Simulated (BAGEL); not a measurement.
**GePH3F (SMILES [F][GeH2][PH]) at UHF/aug-cc-pVDZ (density fitting with qzvpp-jkfit)**

Aim: the vertical doublet–quartet gap of GePH3F at UHF/aug-cc-pVDZ (density fitting with qzvpp-jkfit), from 2 runs. 

The calculation is run with BAGEL 1.2.2.

2 further runs of the same task are left out: 2 set aside as unsound or not needed.

## 1. The structure to begin with

GePH3F: 6 atoms, total charge 0, spin state doublet. As SMILES, `[F][GeH2][PH]`. The shape comes from GFN2-xTB, which is rough for such elements, and wasn't checked as a minimum. This is one conformer, not always the lowest.

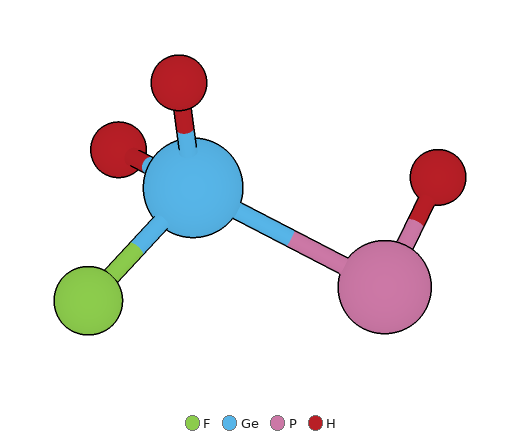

Viewed from a chosen angle; fluorine green, germanium blue, phosphorus pink, hydrogen red.

## 2. The energy at UHF/aug-cc-pVDZ (density fitting with qzvpp-jkfit)

calc.json reads:

```json
{ "bagel" : [

{
  "title" : "molecule",
  "basis" : "aug-cc-pvdz.json",
  "df_basis" : "qzvpp-jkfit",
  "angstrom" : "true",
  "geometry" : [
    { "atom" : "F", "xyz" : [   -1.973760,    0.463190,    0.074920 ] },
    { "atom" : "Ge", "xyz" : [   -0.310710,    0.047790,   -0.319560 ] },
    { "atom" : "P", "xyz" : [    0.826510,   -0.039430,    1.659720 ] },
    { "atom" : "H", "xyz" : [   -0.545020,   -1.231340,   -1.101890 ] },
    { "atom" : "H", "xyz" : [    0.000010,    1.154280,   -1.310490 ] },
    { "atom" : "H", "xyz" : [    2.002970,   -0.394490,    0.997300 ] }
  ]
},
{
  "title" : "uhf",
  "nopen" : 1
},
{
  "title" : "print",
  "file" : "orbitals.molden",
  "orbitals" : "true"
}

]}
```

The basis set aug-cc-pVDZ is read from a file made from the Basis Set Exchange's data (not shown).

The run is started by

```
$ BAGEL_NUM_THREADS=1 BAGEL calc.json > calc.out
```

Standard output:

```text
* using 1 threads per process

  ===============================================================
  ===============================================================

  *** Geometry ***

  { "atom" : "F", "xyz" : [     -3.729866,      0.875302,      0.141578 ] },
  { "atom" : "Ge", "xyz" : [     -0.587157,      0.090310,     -0.603881 ] },
  { "atom" : "P", "xyz" : [      1.561878,     -0.074512,      3.136416 ] },
  { "atom" : "H", "xyz" : [     -1.029939,     -2.326895,     -2.082270 ] },
  { "atom" : "H", "xyz" : [      0.000019,      2.181273,     -2.476467 ] },
  { "atom" : "H", "xyz" : [      3.785065,     -0.745478,      1.884624 ] },

  Number of auxiliary basis functions:      525

  Since a DF basis is specified, we compute 2- and 3-index integrals:
    o Being stored without compression. Storage requirement is 0.054 GB

  Number of basis functions:      113
  Number of electrons      :       59

    * METHOD: MOLECULE                             0.29

  *** Open-shell HF ***

  === Nuclear Repulsion ===
   264.3156448803

      * DIIS with orbital gradients will be used.

  === UHF iteration (aug-cc-pvdz.json) ===
      0      -2517.06634144          0.02828212           0.23
      1      -2517.18515337          0.02221587           0.22
      2      -2517.24328372          0.01296242           0.22
      3      -2517.29081696          0.00140352           0.22
      4      -2517.29149120          0.00022826           0.22
      5      -2517.29153381          0.00007128           0.22
      6      -2517.29154531          0.00001842           0.22
      7      -2517.29154749          0.00000513           0.22
      8      -2517.29154806          0.00000245           0.22
      9      -2517.29154828          0.00000142           0.22
     10      -2517.29154837          0.00000071           0.22
     11      -2517.29154838          0.00000031           0.22
     12      -2517.29154839          0.00000017           0.23
     13      -2517.29154839          0.00000010           0.22
     14      -2517.29154839          0.00000006           0.22
     15      -2517.29154839          0.00000003           0.22
     16      -2517.29154839          0.00000001           0.22
     17      -2517.29154839          0.00000001           0.23
    * SCF iteration converged.

    * S^2 (UHF) is 0.7659

    * Permanent dipole moment:
           (   -1.205483,     0.300001,     0.228141) a.u.

    * METHOD: UHF                                  4.27

    * METHOD: PRINT                                0.02

  ===============================================================
```

Wall time 4.8 s (1 thread of Arm Neoverse V2, shared host); peak memory 0.17 GiB.

## 3. The quartet

Changes to calc.json since step 2:

```diff
@@ -6,3 +6,3 @@
   "df_basis" : "qzvpp-jkfit",
-  "angstrom" : "true",
+  "angstrom" : true,
   "geometry" : [
@@ -18,3 +18,4 @@
   "title" : "uhf",
-  "nopen" : 1
+  "charge" : 0,
+  "nopen" : 3
 },
@@ -23,3 +24,3 @@
   "file" : "orbitals.molden",
-  "orbitals" : "true"
+  "orbitals" : true
 }
```

The basis set aug-cc-pVDZ is read from a file made from the Basis Set Exchange's data (not shown).

The run is started by

```
$ BAGEL_NUM_THREADS=1 BAGEL calc.json > calc.out
```

Standard output:

```text
* using 1 threads per process

  ===============================================================
  ===============================================================

  *** Geometry ***

  { "atom" : "F", "xyz" : [     -3.729866,      0.875302,      0.141578 ] },
  { "atom" : "Ge", "xyz" : [     -0.587157,      0.090310,     -0.603881 ] },
  { "atom" : "P", "xyz" : [      1.561878,     -0.074512,      3.136416 ] },
  { "atom" : "H", "xyz" : [     -1.029939,     -2.326895,     -2.082270 ] },
  { "atom" : "H", "xyz" : [      0.000019,      2.181273,     -2.476467 ] },
  { "atom" : "H", "xyz" : [      3.785065,     -0.745478,      1.884624 ] },

  Number of auxiliary basis functions:      525

  Since a DF basis is specified, we compute 2- and 3-index integrals:
    o Being stored without compression. Storage requirement is 0.054 GB

  Number of basis functions:      113
  Number of electrons      :       59

    * METHOD: MOLECULE                             0.29

  *** Open-shell HF ***

  === Nuclear Repulsion ===
   264.3156448803

      * DIIS with orbital gradients will be used.

  === UHF iteration (aug-cc-pvdz.json) ===
      0      -2516.73408774          0.03066951           0.23
      1      -2516.74318848          0.03609481           0.23
      2      -2516.87224158          0.02358098           0.23
      3      -2517.05774241          0.00323538           0.23
      4      -2517.07008977          0.00196158           0.23
      5      -2517.07650984          0.00155243           0.23
      6      -2517.08403965          0.00116050           0.23
      7      -2517.08825515          0.00094163           0.23
      8      -2517.09313590          0.00072135           0.23
      9      -2517.09489747          0.00048913           0.23
     10      -2517.09608164          0.00030308           0.23
     11      -2517.09640129          0.00022733           0.23
     12      -2517.09666070          0.00014391           0.23
     13      -2517.09672655          0.00010058           0.23
     14      -2517.09676740          0.00006702           0.23
     15      -2517.09678485          0.00004461           0.23
     16      -2517.09679145          0.00002209           0.23
     17      -2517.09679272          0.00000878           0.23
     18      -2517.09679291          0.00000359           0.22
     19      -2517.09679294          0.00000138           0.23
     20      -2517.09679294          0.00000086           0.23
     21      -2517.09679295          0.00000054           0.23
     22      -2517.09679295          0.00000037           0.23
     23      -2517.09679295          0.00000027           0.23
     24      -2517.09679295          0.00000020           0.23
     25      -2517.09679295          0.00000014           0.23
     26      -2517.09679295          0.00000009           0.24
     27      -2517.09679295          0.00000006           0.23
     28      -2517.09679295          0.00000003           0.23
     29      -2517.09679295          0.00000001           0.24
     30      -2517.09679295          0.00000001           0.23
    * SCF iteration converged.

    * S^2 (UHF) is 3.7684

    * Permanent dipole moment:
           (   -1.419699,     0.284692,    -0.492357) a.u.

    * METHOD: UHF                                  7.44

    * METHOD: PRINT                                0.02

  ===============================================================
```

It took 8.1 s on 1 thread of Arm Neoverse V2, shared host; peak memory 0.18 GiB.

## 4. Results

Level: UHF/aug-cc-pVDZ (density fitting with qzvpp-jkfit).

| quantity | value |
| --- | --- |
| doublet: total energy | -2517.29155 Eh |
| doublet: dipole moment | 3.21 D |
| doublet: ⟨S²⟩ | 0.766 |
| quartet: total energy | -2517.09679 Eh |
| quartet: dipole moment | 3.89 D |
| quartet: ⟨S²⟩ | 3.768 |
| vertical energy of the quartet above the doublet | 5.300 eV |

What this shows: At this shape the quartet lies 5.30 eV (511 kJ/mol) above the doublet.
